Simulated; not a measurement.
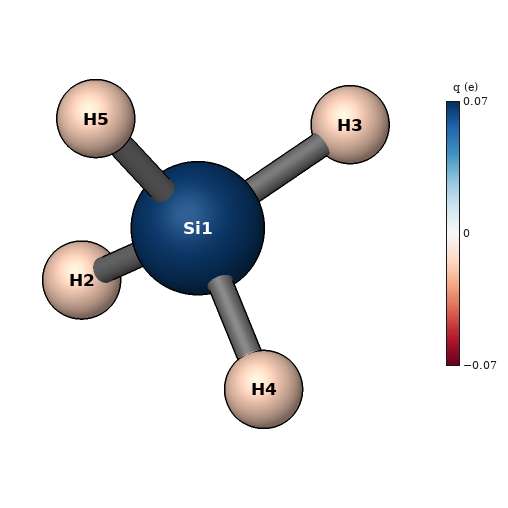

Atoms are coloured by their Mulliken charges. Computed geometry: PBE0-D4/def2-TZVP optimisation. Level of theory: RKS PBE0-D4/def2-TZVP.

Give the Mulliken charges atom by atom.

```json
{"atom": "Si1", "value (e)": "0.07"}
{"atom": "H2", "value (e)": "−0.02"}
{"atom": "H3", "value (e)": "−0.02"}
{"atom": "H4", "value (e)": "−0.02"}
{"atom": "H5", "value (e)": "−0.02"}
```

Mulliken values depend strongly on the basis set and can even reverse the polarity of a bond.

Timing: a run of the PBE0-D4/def2-TZVP vibrational analysis behind this (5 atoms in its input) took 5.5 s of wall time on 4 threads of Arm Neoverse V1. The host was shared, and the program was a development build.
